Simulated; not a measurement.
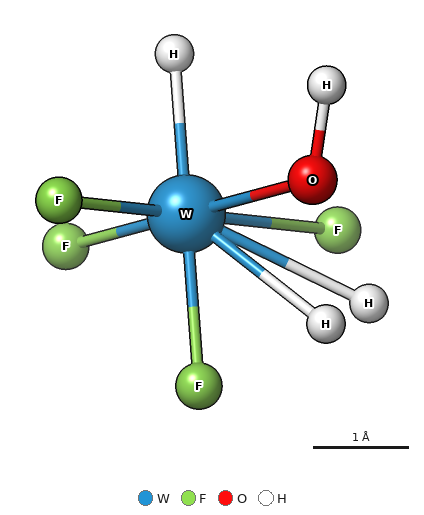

Fig. 1: The structure as given in the input (ball-and-stick view, seen at a tilt). Sticks mark near contacts. Bond lengths as drawn: F–W 1.85 to 2.20 Å, H–O 1.01 Å, H–W 1.72 to 2.16 Å and O–W 1.94 Å.

**Geometry relaxation, with input and output: WH4OF4**

WH4OF4, computed with RKS revPBE/def2-SVP.

The input holds or restrains some coordinates. It belongs to a series of runs on one base structure; here: pulled along the bonds that form and break, towards end A.

The input
```yaml
crystal:
  periodic: [false, false, false]
  atoms:
    - { symbol: W, position_ang: [0.0, 0.0, 0.0] }
    - { symbol: F, position_ang: [0.0, 0.0, 2.2] }
    - { symbol: O, position_ang: [1.94, 0.0, 0.0] }
    - { symbol: H, position_ang: [2.2771, -0.9519, -0.0197] }
    - { symbol: F, position_ang: [0.0, 1.85, 0.0] }
    - { symbol: F, position_ang: [-1.85, 0.0, 0.0] }
    - { symbol: H, position_ang: [0.0, -1.72, 0.0] }
    - { symbol: F, position_ang: [0.0, 0.0, -1.85] }
    - { symbol: H, position_ang: [1.3275, 1.3829, 0.637] }
    - { symbol: H, position_ang: [0.9769, 1.0177, 1.6302] }
basis:
  gaussian: { orbitals: def2-SVP }
hamiltonian:
  xc: revpbe
relax:
  f_tol: 0.15
  max_steps: 25
  restrain:
    - { distance: [0, 8], at: 2.92, k: 30.0 }
    - { distance: [9, 1], at: 2.12, k: 30.0 }
    - { distance: [0, 1], at: 1.85, k: 30.0 }
    - { distance: [9, 8], at: 0.66, k: 30.0 }
```

Run on 4 threads of Arm Neoverse V1, 24 GiB of memory available, shared host.

Launch command:
```bash
dft run input.yaml --threads 4 --pin off --max-ram 5120MiB --backend cpu --events-out ev --progress --plain --runs-dir out
```

What the program printed
```
The last accepted step is kept in [file] (removed where the run ends without a failure and the disk answers)
Engine: dft, aarch64-unknown-linux-gnu
Functional definition: revPBE
  parameter kappa = 1.245
  parameter beta = 0.06672455060314922
  exchange = pbe_x(kappa = kappa, mu = beta*pi^2/3)
  correlation = pbe_c(beta = beta)
1274 factors; their error is unknown
mean field evaluation 1: about -14776.9308 eV, gradient 9.0e1 eV
mean field evaluation 2: about -14398.8399 eV, gradient 3.8e2 eV
mean field evaluation 4: about -14785.1531 eV, gradient 5.8e1 eV
mean field evaluation 8: about -14792.3497 eV, gradient 2.5e0 eV
mean field evaluation 16: about -14792.2914 eV, gradient 1.3e-1 eV
mean field evaluation 32: about -14792.1788 eV, gradient 1.7e0 eV
mean field -14792.29147445 eV, -543.6066851108 hartree, gradient 5.8e-5 eV, S^2 0.000000; 3 other end points of the search recorded, 0 dependent functions left out
the calculation of the forces begins
reference -14792.29156479 eV, -543.6066884308 hartree; 31, 31 occupied and 91, 91 virtual orbitals, 1274 factors
relax step   1: F+E_penalty+E_count = -14792.29147445 eV  Δ(F+E_penalty+E_count) = +0.000e0 eV  max|allowed force component| = 5.402e0 eV/Å  E_restraint = 22.46411009 eV  max|allowed force component, restraints' pulls added| = 2.501e1 eV/Å  Δτ_max = 0.0000 Å  (95 SCF iters, accepted)
  distance W 0 - H 8 = 2.0200 Å
  distance H 9 - F 1 = 1.5214 Å
  distance W 0 - F 1 = 2.2000 Å
  distance H 9 - H 8 = 1.1148 Å
these checks for a lower state are left out or cut short: starts, cluster_reference, orbital_swaps, neighbouring_geometries, increment
1274 factors; their error is unknown
mean field -14793.66370678 eV, -543.6571137187 hartree, gradient 2.2e-5 eV, S^2 0.000000; 0 other end points of the search recorded, 0 dependent functions left out
[... from here on the field's lines of each further geometry are left out, up to the last ...]
relax step   2: F+E_penalty+E_count = -14793.66370678 eV  Δ(F+E_penalty+E_count) = -1.372e0 eV  max|allowed force component| = 4.788e0 eV/Å  E_restraint = 10.33920268 eV  max|allowed force component, restraints' pulls added| = 1.678e1 eV/Å  Δτ_max = 0.1949 Å  (57 SCF iters, accepted)
relax step   3: F+E_penalty+E_count = -14794.90135346 eV  Δ(F+E_penalty+E_count) = -1.238e0 eV  max|allowed force component| = 5.068e0 eV/Å  E_restraint = 3.23097092 eV  max|allowed force component, restraints' pulls added| = 8.281e0 eV/Å  Δτ_max = 0.1948 Å  (46 SCF iters, accepted)
relax step   4: F+E_penalty+E_count = -14795.80431238 eV  Δ(F+E_penalty+E_count) = -9.030e-1 eV  max|allowed force component| = 4.116e0 eV/Å  E_restraint = 0.65201090 eV  max|allowed force component, restraints' pulls added| = 4.367e0 eV/Å  Δτ_max = 0.1949 Å  (39 SCF iters, accepted)
relax step   5: F+E_penalty+E_count = -14796.60946373 eV  Δ(F+E_penalty+E_count) = -8.052e-1 eV  max|allowed force component| = 2.503e0 eV/Å  E_restraint = 0.06313753 eV  max|allowed force component, restraints' pulls added| = 2.310e0 eV/Å  Δτ_max = 0.1959 Å  (39 SCF iters, accepted)
relax step   6: F+E_penalty+E_count = -14797.03994162 eV  Δ(F+E_penalty+E_count) = -4.305e-1 eV  max|allowed force component| = 1.657e0 eV/Å  E_restraint = 0.06427942 eV  max|allowed force component, restraints' pulls added| = 1.696e0 eV/Å  Δτ_max = 0.2000 Å  (38 SCF iters, accepted)
relax step   7: F+E_penalty+E_count = -14797.37972219 eV  Δ(F+E_penalty+E_count) = -3.398e-1 eV  max|allowed force component| = 1.401e0 eV/Å  E_restraint = 0.06023986 eV  max|allowed force component, restraints' pulls added| = 6.375e-1 eV/Å  Δτ_max = 0.1993 Å  (39 SCF iters, accepted)
relax step   8: F+E_penalty+E_count = -14797.42629769 eV  Δ(F+E_penalty+E_count) = -4.658e-2 eV  max|allowed force component| = 1.474e0 eV/Å  E_restraint = 0.05902323 eV  max|allowed force component, restraints' pulls added| = 3.636e-1 eV/Å  Δτ_max = 0.1423 Å  (39 SCF iters, accepted)
relax step   9: F+E_penalty+E_count = -14797.44206037 eV  Δ(F+E_penalty+E_count) = -1.576e-2 eV  max|allowed force component| = 1.473e0 eV/Å  E_restraint = 0.05904130 eV  max|allowed force component, restraints' pulls added| = 2.021e-1 eV/Å  Δτ_max = 0.0991 Å  (33 SCF iters, accepted)
the calculation of the forces begins
reference -14797.45259625 eV, -543.7963528387 hartree; 31, 31 occupied and 91, 91 virtual orbitals, 1274 factors
relax step  10: F+E_penalty+E_count = -14797.45250701 eV  Δ(F+E_penalty+E_count) = -1.045e-2 eV  max|allowed force component| = 1.438e0 eV/Å  E_restraint = 0.06369216 eV  max|allowed force component, restraints' pulls added| = 1.343e-1 eV/Å  Δτ_max = 0.0475 Å  (33 SCF iters, accepted)
  distance W 0 - H 8 = 2.9375 Å
  distance H 9 - F 1 = 2.1346 Å
  distance W 0 - F 1 = 1.8639 Å
  distance H 9 - H 8 = 0.7194 Å
1274 factors; their error is unknown
mean field evaluation 128: about -14797.4525 eV, gradient 1.8e-1 eV
```

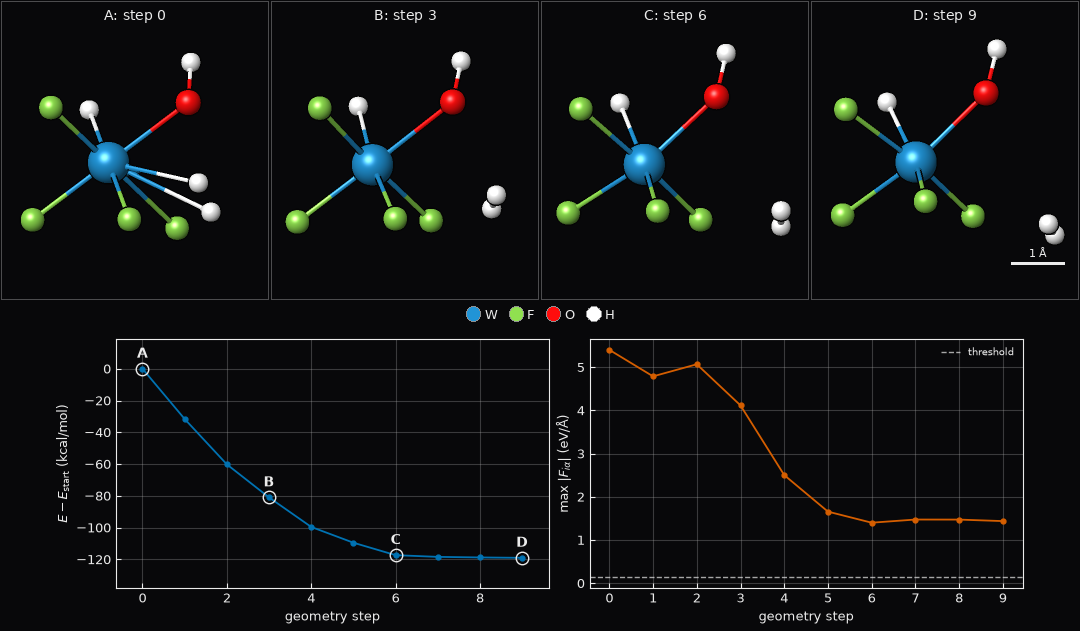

Fig. 2: Frames of the restrained relaxation (ball-and-stick view, seen on its broad side) above the curves, on which the letters mark them (the first geometry is step 0 here and step 1 in the log).

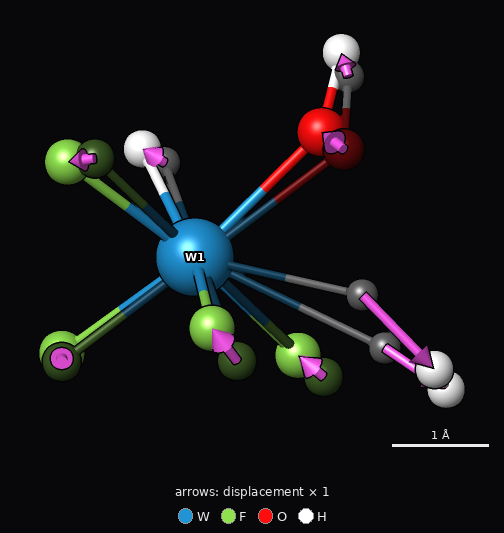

Fig. 3: Start (faint) and end (solid) with the displacements as pink arrows, at true length (ball-and-stick view, seen on its broad side). The two geometries are laid on each other by the best rigid fit. Over 9 geometry steps the energy falls by 119.0 kcal/mol. Largest force component: 5.4 eV/Å at the start, 1.4 eV/Å at the end. H9 moves most after the best rigid fit: 1.09 Å. By element the largest moves are H 1.09 Å, F 0.53 Å, O 0.41 Å, W 0.05 Å. Among the contacts that change: W1–H9 2.020 → 2.938 Å, W1–H10 2.156 → 2.985 Å, H9–H10 1.115 → 0.719 Å, W1–F2 2.200 → 1.864 Å. New bonds form: H9–H10 (1.11 → 0.72 Å). Bonds break: W1–H10 (2.16 → 2.98 Å), W1–H9 (2.02 → 2.94 Å). Among the angles that change: W1–O3–H4 109.5° → 135.5°, F5–W1–H7 180.0° → 155.9°, O3–W1–F6 180.0° → 159.0°. (Atoms are counted from 1 in the order of the input.)

```
mean field -14797.45250701 eV, -543.7963495590 hartree, gradient 1.7e-5 eV, S^2 0.000000; 1 other end points of the search recorded, 0 dependent functions left out
the calculation of the forces begins
reference -14797.45259625 eV, -543.7963528387 hartree; 31, 31 occupied and 91, 91 virtual orbitals, 1274 factors
Total energy: -14797.45259625 eV, -543.7963528387 hartree
Atom 0 at    -0.037103    -0.009566    -0.024822 Å, force    -0.185916    -0.304591    -0.696506 eV/Å
Atom 1 at    -0.006419    -0.039200     1.838604 Å, force    -0.207482    -0.350504     0.412233 eV/Å
Atom 2 at     1.787455    -0.400579    -0.095477 Å, force    -0.035330    -0.046374    -0.001277 eV/Å
Atom 3 at     2.322123    -1.213246    -0.174547 Å, force    -0.021309     0.081221     0.021326 eV/Å
Atom 4 at     0.062771     1.826172    -0.535403 Å, force     0.043282     0.117650    -0.024126 eV/Å
Atom 5 at    -1.874366    -0.283089     0.196274 Å, force     0.010994     0.037936     0.020278 eV/Å
Atom 6 at    -0.086503    -1.717059    -0.281488 Å, force     0.000959    -0.030313    -0.015921 eV/Å
Atom 7 at    -0.329744    -0.173986    -1.893211 Å, force    -0.004197    -0.044189     0.062461 eV/Å
Atom 8 at     1.501072     1.983106     1.489269 Å, force     0.585211     1.156941    -1.216410 eV/Å
Atom 9 at     1.332214     1.606148     2.078302 Å, force    -0.186213    -0.617776     1.437942 eV/Å
Dipole moment:     0.586060    -0.300276     0.189977 e Å
```

Trajectory as extended XYZ (Å, eV, eV/Å), 10 frames, from step=1 to step=10
```
10
Properties=species:S:1:pos:R:3:forces:R:3 step=1 energy=-14792.29147
W     0.0000    0.0000    0.0000    2.4233   0.7718   3.6084
F     0.0000    0.0000    2.2000   -0.8754  -0.9922  -1.7333
O     1.9400    0.0000    0.0000    1.2104  -4.3395  -1.2350
H     2.2771   -0.9519   -0.0197    0.1980   0.8471  -0.5888
F     0.0000    1.8500    0.0000   -3.0865   5.4021  -2.6816
F    -1.8500    0.0000    0.0000   -0.6190  -0.4914   0.2254
H     0.0000   -1.7200    0.0000    0.2986  -0.8648   0.3331
F     0.0000    0.0000   -1.8500   -0.1296  -0.2498  -0.2076
H     1.3275    1.3829    0.6370   -0.3421  -0.8111   4.3427
H     0.9769    1.0177    1.6302    0.9223   0.7278  -2.0633
10
Properties=species:S:1:pos:R:3:forces:R:3 step=2 energy=-14793.66371
W    -0.0643   -0.0753    0.0336    4.2284   4.7884   2.9445
F    -0.0657   -0.0692    2.1475   -1.0441  -1.2737  -2.9987
O     1.9323   -0.0275   -0.0069   -1.2624  -3.2452  -0.9293
H     2.2828   -0.9541   -0.0259    0.3583   0.2330  -0.4029
F    -0.0209    1.8674   -0.0191   -2.0719   0.6883  -2.0110
F    -1.8711   -0.0063    0.0025   -1.9697  -0.7322  -0.0105
H     0.0019   -1.7334    0.0035    0.2657  -1.7389  -0.0472
F    -0.0026   -0.0041   -1.8428   -0.4889  -0.5808   0.4659
H     1.4171    1.4771    0.7822   -0.3217  -0.4639   4.4190
H     1.0621    1.1042    1.5228    2.3064   2.3251  -1.4298
10
Properties=species:S:1:pos:R:3:forces:R:3 step=3 energy=-14794.90135
W    -0.1220   -0.1219    0.0616    5.0681   4.9343   1.1024
F    -0.1306   -0.1408    2.0576   -0.4543  -0.6069  -2.5952
O     1.8984   -0.0607   -0.0168   -2.3794  -1.9212  -0.3252
H     2.2876   -0.9569   -0.0293    0.4422  -0.1737  -0.1868
F    -0.0401    1.8503   -0.0405   -1.0484  -0.8150  -0.9501
F    -1.9058   -0.0185   -0.0007   -2.9230  -0.6892  -0.0861
H     0.0051   -1.7640   -0.0018    0.2571  -1.8433  -0.2473
F    -0.0136   -0.0154   -1.8322   -0.6650  -0.7035   0.7280
H     1.5112    1.5770    0.9205    0.9234   0.9879   0.8912
H     1.1813    1.2295    1.4791    0.7793   0.8306   1.6690
10
Properties=species:S:1:pos:R:3:forces:R:3 step=4 energy=-14795.80431
W    -0.1514   -0.1334    0.0533    4.1164   3.8889  -0.2190
F    -0.1577   -0.1706    1.9593   -0.3158  -0.3949  -0.9720
O     1.8432   -0.0972   -0.0189   -2.2050  -1.4435  -0.0584
H     2.2946   -0.9625   -0.0315    0.3361  -0.0789  -0.0861
F    -0.0523    1.8259   -0.0530   -0.5780  -0.8865  -0.4700
F    -1.9596   -0.0398   -0.0032   -2.0553  -0.7366  -0.0712
H     0.0123   -1.8116   -0.0115    0.1356  -1.0629  -0.2211
F    -0.0361   -0.0370   -1.8291   -0.6889  -0.6417   0.2888
H     1.6229    1.6948    1.0283    1.2754   1.3667  -0.2612
H     1.2556    1.3102    1.5037   -0.0206  -0.0106   2.0703
10
Properties=species:S:1:pos:R:3:forces:R:3 step=5 energy=-14796.60946
W    -0.1585   -0.1065    0.0194    2.5032   2.2026  -1.1329
F    -0.1538   -0.1563    1.8729   -0.3473  -0.3235   0.5215
O     1.7880   -0.1528   -0.0283   -1.4912  -1.1132  -0.0156
H     2.2953   -0.9902   -0.0367    0.1426   0.1711  -0.0503
F    -0.0648    1.8252   -0.0835   -0.2532  -0.4581  -0.2909
F    -2.0039   -0.1065   -0.0088   -0.8020  -0.7273   0.0020
H     0.0222   -1.8363   -0.0313   -0.0655  -0.2229  -0.1428
F    -0.0950   -0.0816   -1.8560   -0.5231  -0.4220  -0.0200
H     1.7204    1.7992    1.1624    1.1920   1.2714  -0.5124
H     1.3217    1.3845    1.5874   -0.3555  -0.3780   1.6415
10
Properties=species:S:1:pos:R:3:forces:R:3 step=6 energy=-14797.03994
W    -0.1131   -0.0834    0.0161    1.2713   1.6574  -0.9872
F    -0.0964   -0.0912    1.8714   -0.3185  -0.4412   0.5431
O     1.7946   -0.2073   -0.0481   -1.0328  -1.0256   0.1744
H     2.2973   -1.0461   -0.0517    0.2163   0.1473  -0.0719
F    -0.0436    1.8351   -0.1716   -0.3218  -0.2884  -0.4124
F    -1.9657   -0.2307    0.0326   -0.2709  -0.4074   0.1221
H    -0.1122   -1.8086   -0.1768    0.1578  -0.2253   0.0284
F    -0.1305   -0.1384   -1.8592   -0.3287  -0.0641  -0.1125
H     1.6947    1.8604    1.2373    0.9389   1.0175  -0.7201
H     1.3464    1.4889    1.7476   -0.3116  -0.3702   1.4362
10
Properties=species:S:1:pos:R:3:forces:R:3 step=7 energy=-14797.37972
W    -0.0892   -0.0095   -0.0109    0.4553  -0.1365  -0.5449
F    -0.0982   -0.0150    1.8479   -0.2358  -0.2849   0.5219
O     1.7671   -0.3258   -0.0527   -0.4426  -0.0593   0.1058
H     2.2790   -1.1531   -0.1191    0.0266   0.0297  -0.0133
F    -0.0297    1.8797   -0.3653   -0.1000  -0.1402  -0.1777
F    -1.9207   -0.3659    0.1166    0.0872   0.0284  -0.0402
H    -0.0502   -1.7401   -0.2152   -0.0250   0.0613  -0.0566
F    -0.2127   -0.1265   -1.8828   -0.2237  -0.0181  -0.1620
H     1.6713    1.8868    1.3640    0.8825   0.9964  -1.0339
H     1.3548    1.5482    1.9150   -0.4244  -0.4769   1.4009
10
Properties=species:S:1:pos:R:3:forces:R:3 step=8 energy=-14797.42630
W    -0.0614   -0.0088   -0.0135   -0.2719   0.1549  -0.6852
F    -0.0524   -0.0081    1.8516   -0.3142  -0.3061   0.4332
O     1.7681   -0.3551   -0.0113    0.0930  -0.1739  -0.1798
H     2.2881   -1.1682   -0.1488    0.0670   0.0358   0.0397
F     0.0039    1.8529   -0.5010   -0.0125  -0.3422   0.0395
F    -1.8899   -0.3507    0.1744   -0.0150   0.0229   0.0141
H    -0.0670   -1.7107   -0.3148    0.0476  -0.0013   0.0915
F    -0.2903   -0.1678   -1.8891   -0.0113   0.0713  -0.0090
H     1.6154    1.9112    1.4323    0.7992   1.0523  -1.2182
H     1.3570    1.5840    2.0176   -0.3820  -0.5136   1.4741
10
Properties=species:S:1:pos:R:3:forces:R:3 step=9 energy=-14797.44206
W    -0.0468   -0.0069   -0.0182    0.0028  -0.3803  -0.7210
F    -0.0247   -0.0210    1.8457   -0.2329  -0.3484   0.4045
O     1.7829   -0.3954   -0.0885   -0.1136   0.0111   0.0554
H     2.3126   -1.2119   -0.1678   -0.0502   0.0973   0.0108
F     0.0392    1.8344   -0.5126    0.0355   0.1174  -0.0412
F    -1.8814   -0.3099    0.1775    0.0088   0.0456   0.0583
H    -0.0712   -1.7133   -0.2804   -0.0373  -0.0462  -0.0097
F    -0.3143   -0.1631   -1.8888   -0.0270  -0.0319   0.0134
H     1.5380    1.9607    1.4696    0.6707   1.1199  -1.2434
H     1.3372    1.6053    2.0611   -0.2568  -0.5845   1.4728
10
Properties=species:S:1:pos:R:3:forces:R:3 step=10 energy=-14797.45251
W    -0.0371   -0.0096   -0.0248   -0.1859  -0.3046  -0.6965
F    -0.0064   -0.0392    1.8386   -0.2075  -0.3505   0.4122
O     1.7875   -0.4006   -0.0955   -0.0353  -0.0464  -0.0013
H     2.3221   -1.2132   -0.1745   -0.0213   0.0812   0.0213
F     0.0628    1.8262   -0.5354    0.0433   0.1177  -0.0241
F    -1.8744   -0.2831    0.1963    0.0110   0.0379   0.0203
H    -0.0865   -1.7171   -0.2815    0.0010  -0.0303  -0.0159
F    -0.3297   -0.1740   -1.8932   -0.0042  -0.0442   0.0625
H     1.5011    1.9831    1.4893    0.5852   1.1569  -1.2164
H     1.3322    1.6061    2.0783   -0.1862  -0.6178   1.4379
```

Summary

```csv
quantity,value
outcome,converged under the restraints of the input
total energy,−14797.4526 eV
mean-field energy,−14797.4526 eV
"largest force (length of the vector) at the end, held atoms and coordinates included",1.778 eV/Å
wall time,22 s (CPU time 83 s)
peak memory,0.18 GiB
```
